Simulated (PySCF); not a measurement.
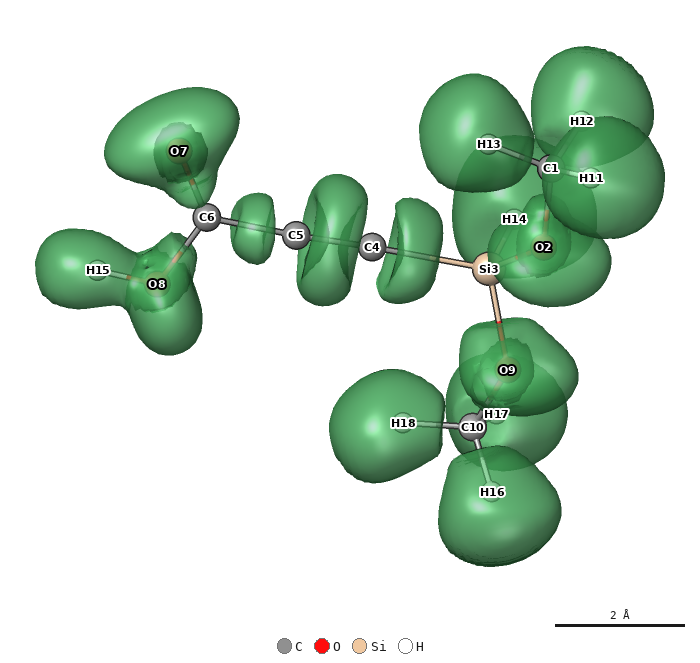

Figure 1: C5H8O4Si (SMILES CO[SiH](C#CC(=O)O)OC). Isosurface of the electron localisation function at 0.75 (green), seen at a tilt. Only the valence region is drawn (cores and ρ < 0.01 e/Å³ removed).

Geometry: GFN2-xTB.

Level of theory: PySCF, PBE0/pcSseg-1, SCF density, gas phase, non-relativistic.

| atom | x (Å) | y (Å) | z (Å) |
| --- | --- | --- | --- |
| C | -2.5204 | -1.7208 | 0.6735 |
| O | -2.1131 | -0.3912 | 0.7571 |
| Si | -1.1433 | 0.4047 | -0.2491 |
| C | 0.5562 | -0.3754 | -0.3432 |
| C | 1.6650 | -0.8518 | -0.3825 |
| C | 2.9585 | -1.4805 | -0.4432 |
| O | 3.1412 | -2.6516 | -0.6506 |
| O | 3.9502 | -0.6012 | -0.2394 |
| O | -1.0930 | 1.8320 | 0.4930 |
| C | -0.3230 | 2.9387 | 0.1430 |
| H | -3.1407 | -1.9359 | 1.5438 |
| H | -3.1024 | -1.8928 | -0.2350 |
| H | -1.6593 | -2.3931 | 0.6655 |
| H | -1.6288 | 0.4637 | -1.6300 |
| H | 4.8078 | -1.0526 | -0.2815 |
| H | -0.4163 | 3.6797 | 0.9372 |
| H | -0.6752 | 3.3708 | -0.7968 |
| H | 0.7276 | 2.6637 | 0.0267 |

What do the ELF domains correspond to?

At this value the surface marks out two regions between bonded C–C atoms (shared pairs), one region between bonded C–Si atoms (shared pairs), seven regions around hydrogen nuclei, three regions on O in which the atom's valence shell and bonds are merged and one joined region spread over several atoms (H, O), in which their bonds and any lone pairs are merged. Profiles from the grid: C–O (1.20 Å): the ELF peaks at about 0.85 between the atoms (a multiple bond). C–C (1.21 Å): the ELF peaks at about 0.85 between the atoms (a short, multiple covalent bond).

Cost: the PBE0/pcSseg-1 NMR shielding run behind this (18 atoms in its input) needed 52 s of wall time on one thread of Arm Neoverse V2, with a peak memory of 0.95 GiB. The host was shared with other jobs.
